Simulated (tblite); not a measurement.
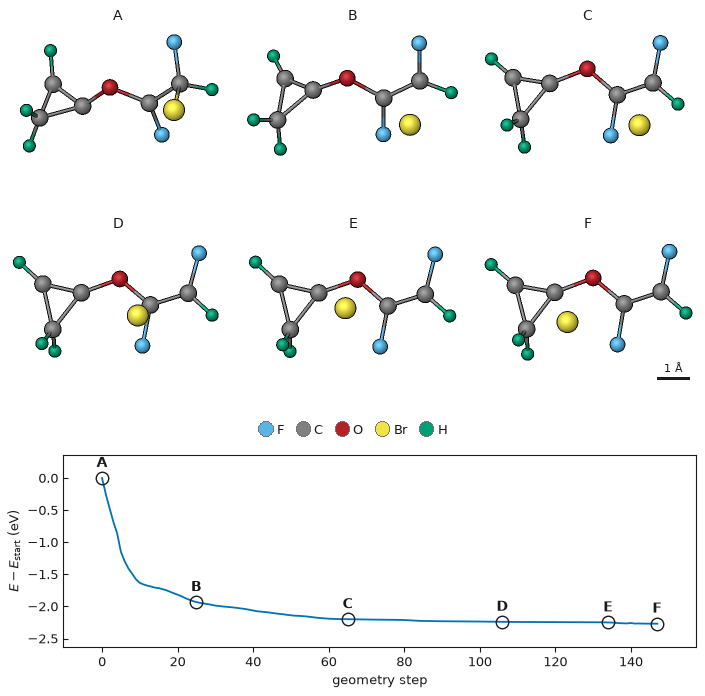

Frames of a relaxation of C₅H₄BrF₂O (multiplicity 2), marked on the history of the run. Style: ball-and-stick. Shown at a tilt.

The calculation used GFN2-xTB geometry optimisation, gas phase (tblite). 

**What happens along the run?**

The largest move after the best rigid fit is that of the Br atom, 2.46 Å. Largest moves by element: Br 2.46 Å, H 1.01 Å, F 0.96 Å, O 0.86 Å, C 0.74 Å. Near-neighbour distances that change, for instance: Br–C 1.940 → 3.967 Å, Br–F 2.713 → 4.532 Å, Br–C 2.797 → 3.474 Å, C–C 1.487 → 1.332 Å. Bonds break: Br–C (1.94 → 3.97 Å). Bond angles that change, for instance: O–C–C 121.4° → 149.0°, C–C–H 122.9° → 150.4°, O–C–C 129.0° → 146.3°. The energy falls by 2.268 eV in 147 geometry steps. From step 0 to 25: the Br atom moves most (0.85 Å), energy −1.933 eV. From step 25 to 65: the O atom moves most (0.72 Å), energy −0.267 eV. From step 65 to 106: the Br atom moves most (1.18 Å), energy −0.040 eV. From step 106 to 134: the Br atom moves most (0.93 Å), energy −0.010 eV. From step 134 to 147: the Br atom moves most (0.58 Å), energy −0.019 eV.

```csv
step,"E − E(0), eV"
0,0.0000
1,-0.2499
2,-0.4705
3,-0.6819
4,-0.8621
5,-1.1505
6,-1.2974
7,-1.4099
8,-1.4923
9,-1.5785
10,-1.6327
17,-1.7473
24,-1.9149
32,-2.0005
39,-2.0518
46,-2.1090
53,-2.1500
60,-2.1902
68,-2.2033
75,-2.2064
82,-2.2176
89,-2.2299
97,-2.2333
104,-2.2381
111,-2.2423
118,-2.2446
125,-2.2448
133,-2.2479
140,-2.2579
147,-2.2681
```

Cost: the GFN2-xTB geometry optimisation behind this (13 atoms in its input) took 2.1 s on one thread of Arm Neoverse N1, with a peak memory of 0.18 GiB. The host was shared with other jobs, which can slow a run.
